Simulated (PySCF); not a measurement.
## C$_{2}$H$_{4}$AsGe: EPR calculation

- system: C$_{2}$H$_{4}$AsGe, multiplicity 2, SMILES C#[C][GeH][AsH2]
- method: UKS B3LYP, def2-TZVP-core on As Ge, pcH-1 on C H, non-relativistic, mean-field spin-orbit, GIAO (PySCF 2.14.0)

It belongs to a series of runs on one base structure; here: H removed from Ge.

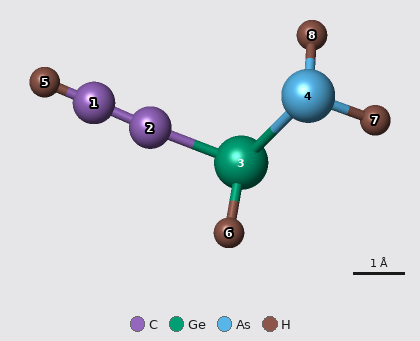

*The structure as given in the input (ball-and-stick view, seen at a tilt; atoms are numbered from 1 in the order of the input). Sticks mark near contacts.*

Bond lengths as drawn: As–Ge 2.45 Å, As–H 1.50 Å, C–C 1.21 Å, C–Ge 1.93 Å, C–H 1.05 Å and Ge–H 1.59 Å.

### Input
```
{"job": {"kind": "epr", "basis": "pcH-1"}, "charge": 0, "multiplicity": 2}
C      2.447264    -0.290349     0.417707
C      1.407345     0.076654    -0.073325
Ge    -0.232479     0.514883    -0.997578
As    -1.933055    -0.174235     0.628476
H      3.345539    -0.578337     0.889263
H     -0.122884     2.084469    -0.777293
H     -3.064716    -0.003541    -0.347193
H     -1.837956    -1.620133     0.235377
```

The first line tells a small driver script what to run in PySCF; the rest is the geometry in Å.

Machine: 1 CPU thread, shared host.

Run as:
```bash
OMP_NUM_THREADS=1 python <driver script> task.json out
```

### Output
```
UKS, coarse grid
  cycle   1  E = -4391.39680651  |g| = 1.89e+00
  cycle   2  E = -4391.22920769  |g| = 1.15e+00
  cycle   3  E = -4391.39226248  |g| = 6.28e-01
  cycle   4  E = -4391.52186806  |g| = 1.17e-01
  cycle   5  E = -4391.52458863  |g| = 8.72e-02
  cycle   6  E = -4391.52815824  |g| = 2.84e-02
  cycle   7  E = -4391.52854825  |g| = 3.91e-03
  cycle   8  E = -4391.52855804  |g| = 2.35e-03
  cycle   9  E = -4391.52856287  |g| = 1.04e-03
  cycle  10  E = -4391.52856335  |g| = 3.39e-04
UKS, final grid
  cycle   1  E = -4391.52854992  |g| = 2.49e-04
  cycle   2  E = -4391.52854991  |g| = 3.35e-04
  cycle   3  E = -4391.52854994  |g| = 1.17e-04
  cycle   4  E = -4391.52854995  |g| = 5.76e-05
  cycle   5  E = -4391.52854995  |g| = 1.77e-05
E = -4391.52854995 Eh   <S^2> = 0.7552 (exact 0.7500)
g shifts (ppm)      1          2          3
  rmc          -167       -167       -167
  gc             -5          4         -0
  oz_so        -743       7248      46387
  total        -914       7086      46221
hyperfine (MHz)  atom isotope    a_iso     a_fc   dipolar eigenvalues
    0   13C      12.60      12.66    -10.37     -9.88     20.25
    1   13C      17.04      16.81     -7.05     -1.61      8.66
    2  73Ge    -239.55    -241.67    -51.96     24.63     27.34
    3  75As     -30.73     -25.25    -84.92    -76.63    161.56
    4    1H      -9.28      -9.32     -5.32     -0.83      6.15
    5    1H     113.03     112.89     -5.02      0.14      4.88
    6    1H       6.77       6.62     -4.25      0.35      3.90
    7    1H      11.34      11.20     -4.20      0.18      4.02
```

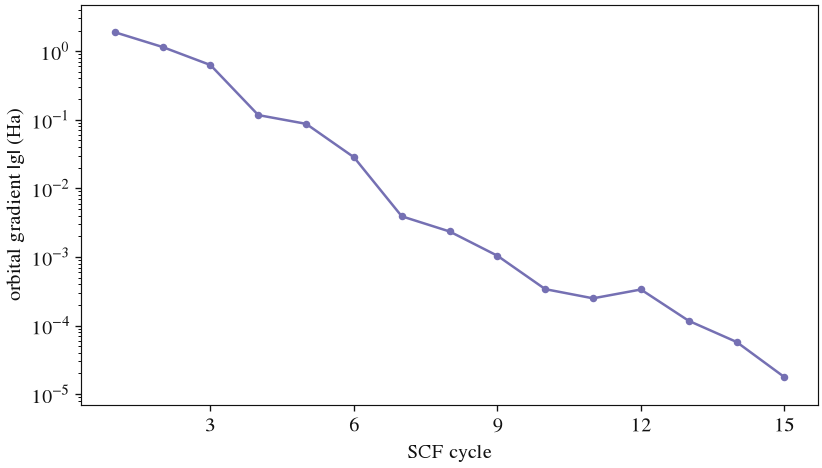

*Convergence of the self-consistent field: orbital gradient |g| against the SCF cycle.*

All cycles printed in the log are drawn one after another.

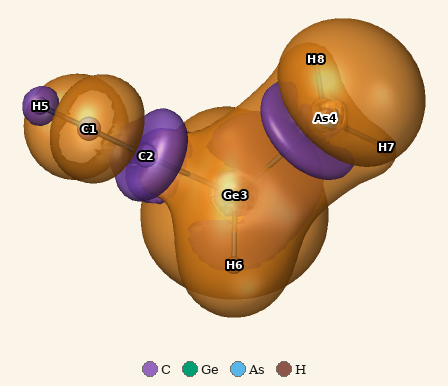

*Isosurfaces of the spin density (α minus β) at +0.003 (orange) and −0.003 e/Å³ (purple), seen at a tilt.*

The unpaired spin (1 electron) lies mostly on Ge3 (about 0.6), As4 (about 0.2) and C1 (about 0.1), in electrons by Hirshfeld's partition.

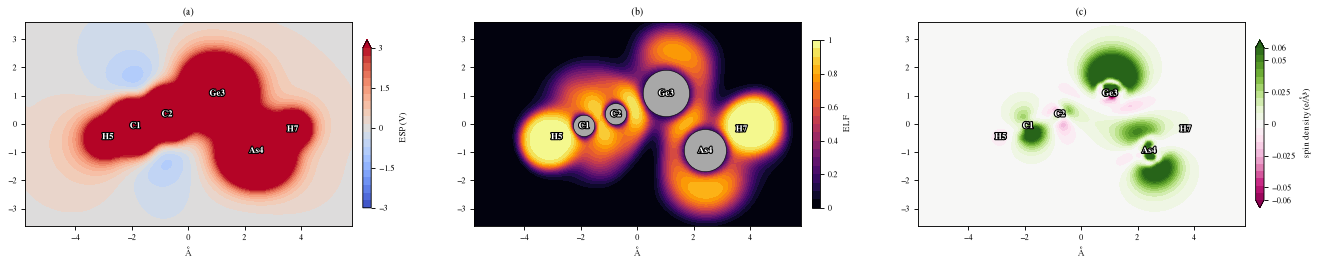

*(a) electrostatic potential; (b) ELF; (c) spin density on the plane of atoms C2, Ge3 and As4. Grey discs, where drawn, cover atomic cores.*

Atoms in the plane: C, Ge, As and H. C–C (1.21 Å): the ELF peaks at about 0.85 between the atoms (a double or triple bond). C–Ge (1.93 Å): the ELF peaks at about 0.95 in the valence shell of C, 0.7 Å from its nucleus, and is about 0.60 at the midpoint. Ge–As (2.45 Å): the ELF peaks at about 0.85 between the atoms (a covalent bond). C–H (1.05 Å): the ELF climbs to about 1 towards the hydrogen, as it does in any bond to H; a covalent bond by its length. As–H (1.50 Å): the ELF climbs to about 1 towards the hydrogen. The unpaired spin (1 electron) lies mostly on Ge3 (about 0.6), As4 (about 0.2) and C1 (about 0.1), in electrons by Hirshfeld's partition.

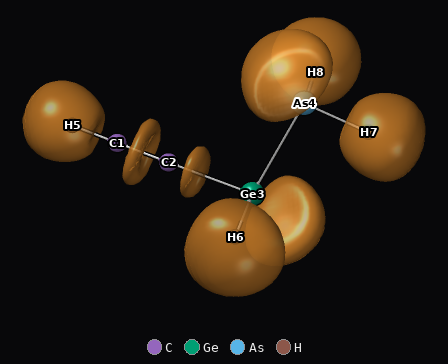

*Isosurface of the electron localisation function at 0.85 (orange), seen at a tilt. Only the valence region is drawn (cores and ρ < 0.01 e/Å³ removed).*

Values along the shortest contacts: C–C (1.21 Å): the ELF peaks at about 0.85 between the atoms (a double or triple bond). C–Ge (1.93 Å): the ELF peaks at about 0.95 in the valence shell of C, 0.7 Å from its nucleus, and is about 0.60 at the midpoint.

### Results in brief

- outcome: converged
- total energy: −4391.528550 hartree
- ⟨S²⟩: 0.755
- isotropic g: 2.0198
- wall time: 2.4 min
- peak memory: 1.2 GiB

Hardware used: one thread of Arm Neoverse V2. The machine was shared with other jobs.
